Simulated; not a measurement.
# Simulated STM of Re(0001)-(2x1)-Ce surface alloy, part 2 of 3

What would an STM show on Re(0001)-(2x1)-Ce surface alloy at several biases?

Plane-wave DFT, PBE, built-in PAW (the session's first sound run).

So far, work function, upper face (eV): step 2 (relaxing the slab) 2.70.

### 3. Band densities for the images

This step: plane-wave DFT, PBE, built-in PAW; Tersoff-Hamann images.

In the Tersoff-Hamann model the current follows the density of the states between the Fermi level and the bias, at the tip's place. That density is a faint tail, so the mesh is dense, empty bands are added and converged tightly, and narrow windows give the spectrum.

The input, input.yaml:

```yaml
crystal:
  lattice:
    - [5.52, 0.0, 0.0]
    - [1.38, 2.3902301144, 0.0]
    - [0.0, 0.0, 24.8341]
  atoms:
    - { symbol: Re, position: [0.33333333, 0.66666667, 0.3422713124] }
    - { symbol: Re, position: [0.83333333, 0.66666667, 0.3422713124] }
    - { symbol: Re, position: [0.0, 0.0, 0.4320148505] }
    - { symbol: Re, position: [0.5, 0.0, 0.4320148505] }
    - { symbol: Re, position: [0.3419793924, 0.6583434756, 0.5232275365] }
    - { symbol: Re, position: [0.82808682, 0.6722023246, 0.5224680585] }
    - { symbol: Re, position: [0.0109743719, -0.0106905753, 0.6060582929] }
    - { symbol: Ce, position: [0.4918574864, 0.0081504444, 0.6460701567] }
kpoints:
  mp_grid: { grid: [12, 24, 1] }
hamiltonian:
  xc: pbe
scf:
  occupations: { method: fermi_dirac, width: 0.05 }
  convergence: { dr2_threshold: 1.0e-09 }
  n_extra_bands: 18
efield:
  axis: 3
  dipole_correction: true
  ramp_position: 0.97
  ramp_width: 0.06
output:
  band_densities:
    - { e_range: [-0.05, 0] }
    - { e_range: [-0.4, 0] }
    - { e_range: [-1.2, 0] }
    - { e_range: [0, 0.05] }
    - { e_range: [0, 0.4] }
    - { e_range: [0, 1.2] }
    - { e_range: [-2.0, -1.8] }
    - { e_range: [-1.8, -1.6] }
    - { e_range: [-1.6, -1.4] }
    - { e_range: [-1.4, -1.2] }
    - { e_range: [-1.2, -1.0] }
    - { e_range: [-1.0, -0.8] }
    - { e_range: [-0.8, -0.6] }
    - { e_range: [-0.6, -0.4] }
    - { e_range: [-0.4, -0.2] }
    - { e_range: [-0.2, 0.0] }
    - { e_range: [0.0, 0.2] }
    - { e_range: [0.2, 0.4] }
    - { e_range: [0.4, 0.6] }
    - { e_range: [0.6, 0.8] }
    - { e_range: [0.8, 1.0] }
    - { e_range: [1.0, 1.2] }
    - { e_range: [1.2, 1.4] }
    - { e_range: [1.4, 1.6] }
    - { e_range: [1.6, 1.8] }
    - { e_range: [1.8, 2.0] }
  band_residual_tolerance: 0.0001
  dos: { projected: true, e_range: [-5, 4] }
  write_potential: true
  write_density: true
  volumetric_format: npy
```

Run with:

```bash
> dft run input.yaml --threads 2 --pin off --max-ram 3072MiB --backend cpu --events-out ev --progress --plain --runs-dir out
```

Numbers of over 12 decimals in the logs are rounded to 6 here.

The program printed:

```text
Ce: projections on atomic orbitals take those of the free atom [Kr 4d10] 4f1 5s2 5p6 5d1 6s2, of charge +0.00 (hamiltonian.pseudopotentials.projection_atoms); the dataset's partial waves leave at most 1.4e-5 of an orbital's norm unspanned inside its sphere
[...]
Crystal: 8 atoms, lattice volume = 327.663 Å³
Basis set: ecut = 420 eV, 6381 PW (Γ)
Bands: 77, of which v1, the nominal top of the filled ones, is band 59 counted from 1 (58 counted from 0)
Symmetry: 1 space group operations
[...]
k-points: 146 of 288 (time reversal used)
[...]
SCF iter   1: F=—  HF=-82647.914081 eV  |F-HF|=—  |Δ(HF+E_count)|=         —  Δρ=1.58e-2  dr2=1.10e1  ethr=1.77e-3  p=0.154 e·Å  D=8.49e-2 V/Å  ΔV_dip=-2.11 eV  dr2_dipole=3.88e0  V_vac-E_F(+/−)=2.75/4.86 eV  ⟨swp⟩=8.7  Hψ=53341  notcnv=0  defer=105
[...]
SCF iter  14: F=-82647.771310 eV  HF=-82647.771310 eV  |F-HF|=1.16e-10  |Δ(HF+E_count)|=  2.62e-10  Δρ=1.99e-7  dr2=1.35e-10  ethr=1.00e-12  p=0.172 e·Å  D=9.51e-2 V/Å  ΔV_dip=-2.36 eV  dr2_dipole=1.14e-13  V_vac-E_F(+/−)=2.70/5.06 eV  ⟨swp⟩=17.1  Hψ=33867  notcnv=0
SCF 1 converged in 14 iterations: F = -82647.771310 eV  dr2 = 1.35e-10
[...]
NSCF: frozen V_eff on 113 k-points
efield: sawtooth ramp at fractional position 0.9700 (kept from the solve that this one continues, or follows in the run), width 0.0600; the density the first Hamiltonian is built on has a dipole p = 0.172 e·Å; the dipole correction subtracts the counter field D = 9.51e-2 V/Å, which shifts the + side's vacuum level by -2.36 eV against the − side's; the planar-averaged density in the ramp window peaks in size at 1.1e-6 e/Å³
WARN: The input density's exchange-correlation potential varies sharply where the density is thin. Do not read a vacuum level from v_tot or v_xc, or from such a field of the output density. On a cell that repeats whose density bears no net charge and no dipole along the vacuum's axis use v_es (v_loc + v_h of the components); under efield.dipole_correction with no amplitude use v_es + v_field, which holds any external [...]
SCF converged after 14 iterations
Free energy (F): -82647.771310 eV
[...]
Internal energy: -82647.682811 eV  (E = F + TS)
E sigma→0 (E₀):  -82647.727061 eV
Entropy (-TS):   -0.088499 eV (-11.062 meV/atom)
Fermi energy:    6.595071 eV
Dipole field:    D = 0.095051 V/Å  (p = 0.172117 e·Å, saw-weighted, corrected)
Work function:   Φ+ = 2.7034 eV   Φ− = 5.0639 eV
[...]
--- Band table (eV; the first three rows and the last of 146) ---
  k-point 0: bands = [... 55 lower, 6.0143, 6.3355, 6.3503, 6.7575, 6.8353, 6.8885, 6.9361, 7.0877, ... 14 higher]
  k-point 1: bands = [... 55 lower, 6.0263, 6.2810, 6.3944, 6.6183, 6.7477, 6.8716, 6.9464, 7.1381, ... 14 higher]
  k-point 2: bands = [... 55 lower, 5.9566, 6.1772, 6.2989, 6.4402, 6.7195, 6.8290, 6.9027, 7.1697, ... 14 higher]
  k-point 145: bands = [... 55 lower, 5.5473, 5.9020, 6.2230, 6.5052, 6.8362, 7.1024, 7.1055, 7.3542, ... 14 higher]
--- Band densities, each state counted as filled ---
  window                                       electrons  max residual (eV)  cut levels
  e_range: [-0.05, 0]                           0.562500             6.1e-6           0
  e_range: [-0.4, 0]                            4.118056             6.1e-6           0
  e_range: [-1.2, 0]                           11.708333             6.1e-6           0
  e_range: [0, 0.05]                            0.652778             1.2e-5           0
  e_range: [0, 0.4]                             5.625000             2.6e-5           0
  e_range: [0, 1.2]                            17.986111             5.0e-5           0
  e_range: [-2, -1.8]                           2.125000             2.9e-6           0
  e_range: [-1.8, -1.6]                         1.854167             2.9e-6           0
  e_range: [-1.6, -1.4]                         2.513889             2.7e-6           0
  e_range: [-1.4, -1.2]                         2.430556             2.9e-6           0
  e_range: [-1.2, -1]                           2.111111             2.7e-6           0
  e_range: [-1, -0.8]                           1.756944             2.9e-6           0
  e_range: [-0.8, -0.6]                         1.937500             3.2e-6           0
  e_range: [-0.6, -0.4]                         1.784722             3.2e-6           0
  e_range: [-0.4, -0.2]                         2.201389             3.4e-6           0
  e_range: [-0.2, 0]                            1.916667             6.1e-6           0
  e_range: [0, 0.2]                             2.444444             2.6e-5           0
  e_range: [0.2, 0.4]                           3.180556             2.6e-5           0
  e_range: [0.4, 0.6]                           3.013889             5.0e-5           0
  e_range: [0.6, 0.8]                           3.625000             4.8e-5           0
  e_range: [0.8, 1]                             3.048611             4.3e-5           0
  e_range: [1, 1.2]                             2.673611             4.5e-5           0
  e_range: [1.2, 1.4]                           2.444444             3.6e-5           0
  e_range: [1.4, 1.6]                           1.854167             2.6e-5           0
  e_range: [1.6, 1.8]                           2.250000             1.8e-5           0
  e_range: [1.8, 2]                             1.756944             1.6e-5           0
```

Elapsed: 3 min, on 2 threads of AMD EPYC 9R45, shared host; peak memory 2.4 GiB; 5.9 min of CPU time.

The column dr2 measures how far the density is from self-consistency, as an energy; F and HF (Harris–Foulkes) agree once it is small.

This step gave:

```
energy at zero smearing        : -82647.7271 eV
work function, upper face      : 2.703 eV
work function, lower face      : 5.064 eV
dipole along the normal        : 0.1721 e·Å
decay constant at -0.05 V      : 0.9654 Å⁻¹
decay constant at -0.4 V       : 0.8504 Å⁻¹
decay constant at -1.2 V       : 0.8823 Å⁻¹
decay constant at +0.05 V      : 0.9001 Å⁻¹
decay constant at +0.4 V       : 0.8170 Å⁻¹
decay constant at +1.2 V       : 0.6215 Å⁻¹
step between the vacuum levels : -2.361 eV
```

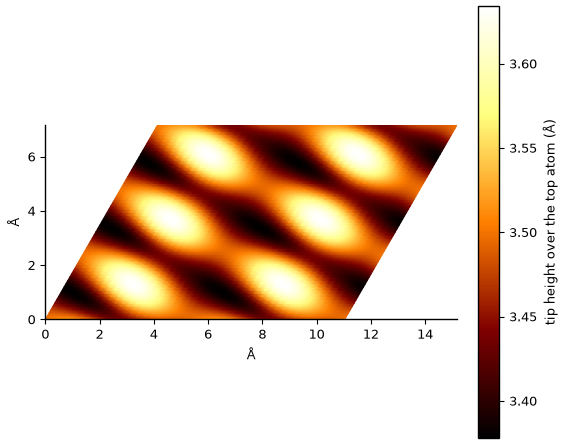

Tip height over the top atom over a1 and a2. Constant current at the density 4.200e-05 e/Å^3, sample bias +0.05 V. The cell is repeated, with its origin at the lower left corner.

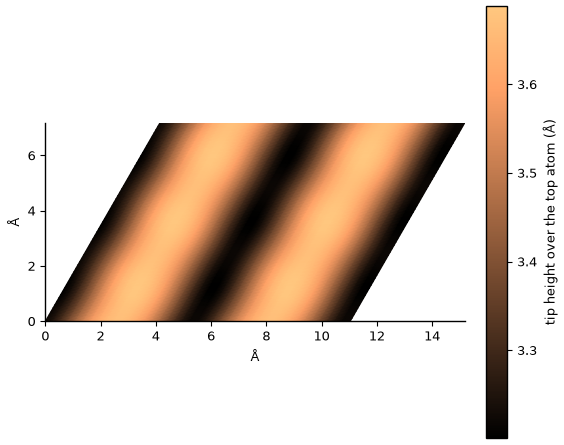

Tip height over the top atom over a1 and a2. Constant current at the density 3.109e-03 e/Å^3, sample bias +1.2 V. The cell is repeated, with its origin at the lower left corner.

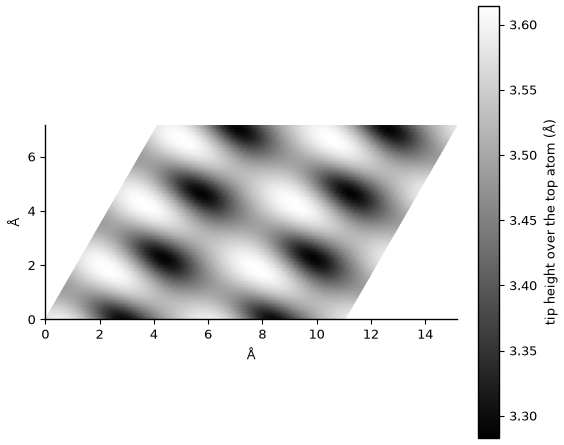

Tip height over the top atom over a1 and a2. Constant current at the density 3.463e-05 e/Å^3, sample bias -0.05 V. The cell is repeated, with its origin at the lower left corner.

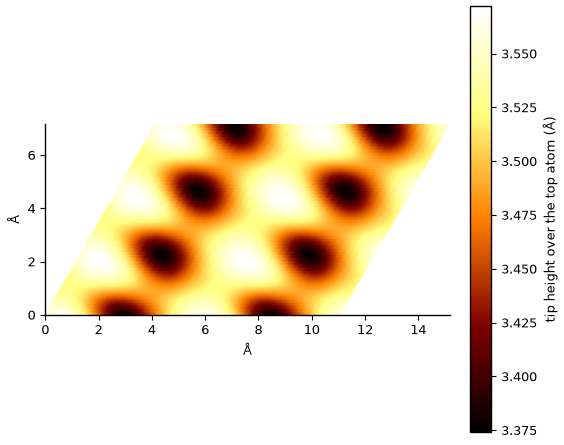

Tip height over the top atom over a1 and a2. Constant current at the density 4.232e-04 e/Å^3, sample bias -1.2 V. The cell is repeated, with its origin at the lower left corner.

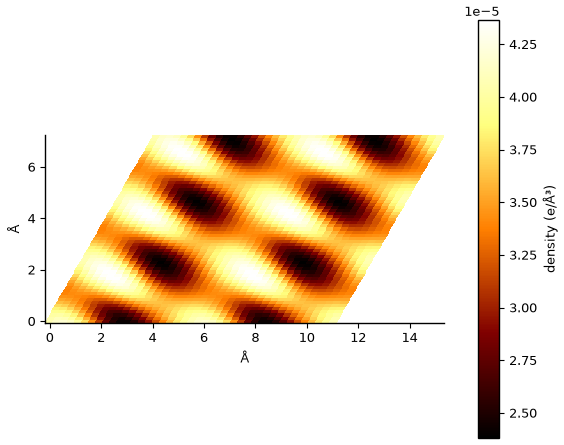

Density over a1 and a2. Constant height 3.5 Å over the top atom, sample bias -0.05 V. The cell is repeated, with its origin at the lower left corner.

Table of local density of states 4 A over the top atom by energy, zero at the Fermi level; values in e/(Å³ eV):

```
energy (eV)  mean over the cell  over Ce (atom 8)  over Re (atom 7)
      -1.90              1.4e-5            1.2e-5            1.7e-5
      -1.70              1.3e-5            9.8e-6            1.4e-5
      -1.50              4.5e-5            3.6e-5            5.2e-5
      -1.30              5.7e-5            4.7e-5            6.5e-5
      -1.10              5.8e-5            4.6e-5            6.8e-5
      -0.90              5.5e-5            3.6e-5            7.1e-5
      -0.70              9.0e-5            7.0e-5            1.1e-4
      -0.50              8.5e-5            7.5e-5            9.4e-5
      -0.30              3.1e-4            3.0e-4            3.2e-4
      -0.10              2.8e-4            2.4e-4            3.1e-4
      -0.03              2.7e-4            2.0e-4            3.1e-4
       0.03              3.4e-4            3.2e-4            3.5e-4
       0.10              3.3e-4            3.1e-4            3.3e-4
       0.30              4.1e-4            4.6e-4            3.4e-4
       0.50              8.8e-4           0.00108            6.8e-4
       0.70             0.00127           0.00147           0.00108
       0.90             0.00160           0.00193           0.00129
       1.10             0.00396           0.00476           0.00320
       1.30             0.00123           0.00147           0.00101
       1.50             0.00214           0.00279           0.00151
       1.70             0.00513           0.00738           0.00296
       1.90             0.00504           0.00717           0.00298
```

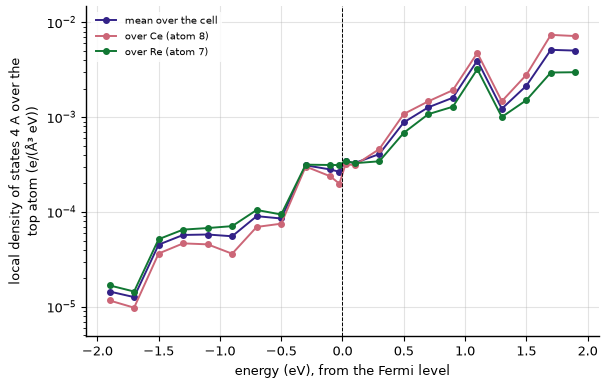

Local density of states 4 A over the top atom against energy.

States from 0 to 0.05 eV. Table of planar mean of the window's density by height over the top atom:

| height over the top atom (Å) | planar mean of the window's density (e/Å³) |
| --- | --- |
| 1.50 | 0.00153 |
| 1.75 | 9.8e-4 |
| 2.00 | 6.3e-4 |
| 2.25 | 4.0e-4 |
| 2.50 | 2.5e-4 |
| 2.75 | 1.6e-4 |
| 3.00 | 1.0e-4 |
| 3.25 | 6.6e-5 |
| 3.50 | 4.2e-5 |
| 3.75 | 2.7e-5 |
| 4.00 | 1.7e-5 |
| 4.25 | 1.1e-5 |
| 4.50 | 7.0e-6 |
| 4.75 | 4.4e-6 |
| 5.00 | 2.8e-6 |
| 5.25 | 1.8e-6 |
| 5.50 | 1.1e-6 |
| 5.75 | 7.1e-7 |
| 6.00 | 4.5e-7 |
| 6.25 | 2.8e-7 |
| 6.50 | 1.8e-7 |
| 6.75 | 1.1e-7 |
| 7.00 | 6.9e-8 |

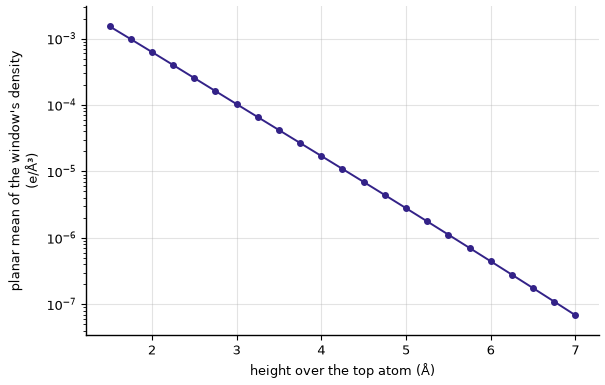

Planar mean of the window's density, plotted against height over the top atom.

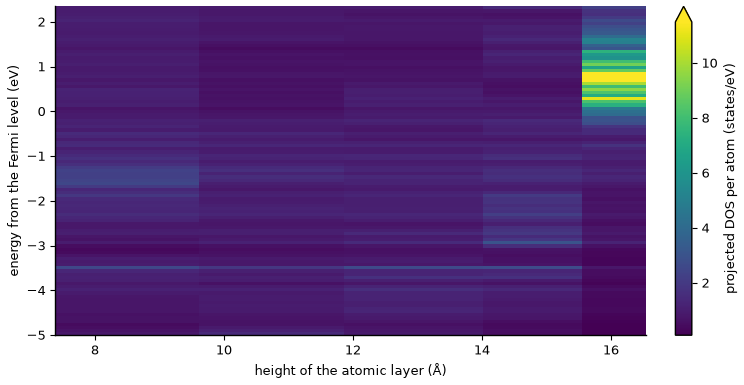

Projected DOS per atom over height of the atomic layer and energy from the Fermi level. Layers: Re2 Re2 Re2 Re Ce from below.

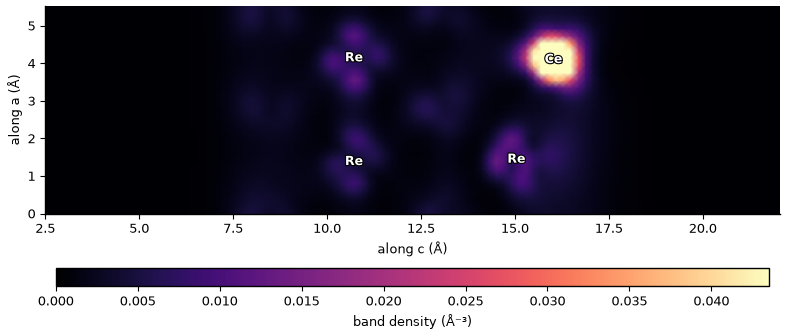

Band density in the ca plane at fractional y = 0.000, with atoms of Re and Ce within 0.2 Å of it. The map starts off the cell's origin, so that atoms lie inside it. The far vacuum is left out of the map.

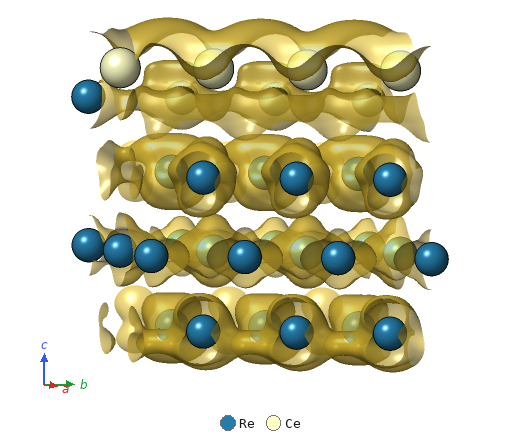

Surface of band density = 0.0031 Å⁻³, which holds about 70 % of the integral of its size. 1×3×1 cells are drawn.

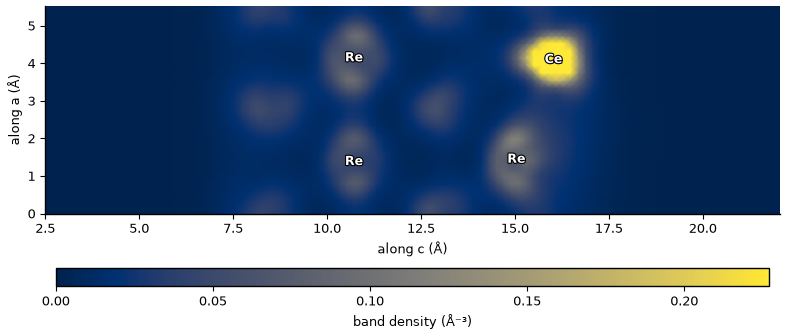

Band density in the ca plane at fractional y = 0.000, with atoms of Re and Ce within 0.2 Å of it. The map starts off the cell's origin, so that atoms lie inside it. The far vacuum is left out of the map.

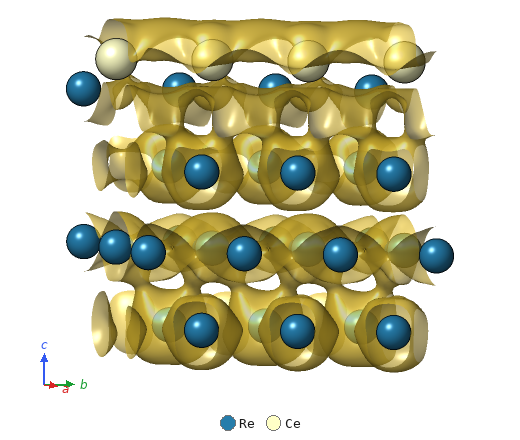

Surface of band density = 0.023 Å⁻³, which holds about 70 % of the integral of its size. 1×3×1 cells are drawn.

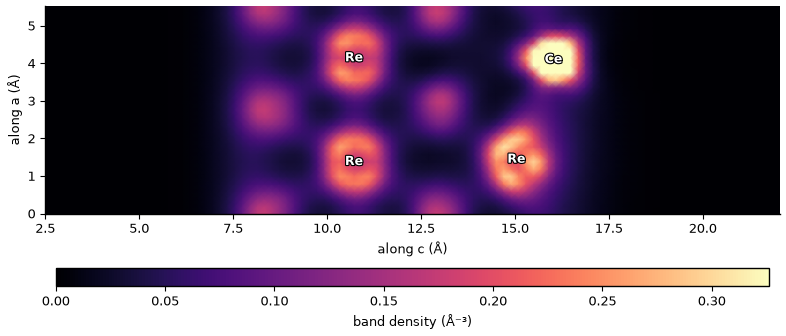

Band density in the ca plane at fractional y = 0.000, with atoms of Re and Ce within 0.2 Å of it. The map starts off the cell's origin, so that atoms lie inside it. The far vacuum is left out of the map.

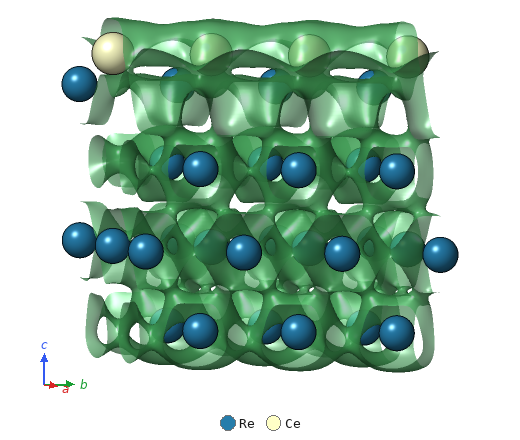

Surface of band density = 0.067 Å⁻³, which holds about 70 % of the integral of its size. 1×3×1 cells are drawn.

By hand: a state at energy E under a flat barrier decays with κ = 0.512 √(barrier in eV) Å⁻¹. For the window at +0.05 V the mean barrier is 2.70 − (+0.03) = 2.68 eV, so κ = 0.84 Å⁻¹ for states at the zone centre; the fit gives 0.90 Å⁻¹. It is larger, as for states with momentum along the surface, which decay faster.

Over the biases and setpoints the corrugation runs from 0.17 to 0.49 Å.

(Continued in part 3 of 3.)

[Logs are printed without paths, hosts, clocks, repeated set-up lines and the standing remarks that a program may print on its own settings, such as how far it seeks lower states.]

[Hosts, paths, dates, database ids (printed as entryN), source tags and the programs' standing remarks are cut or masked in the printed files.]
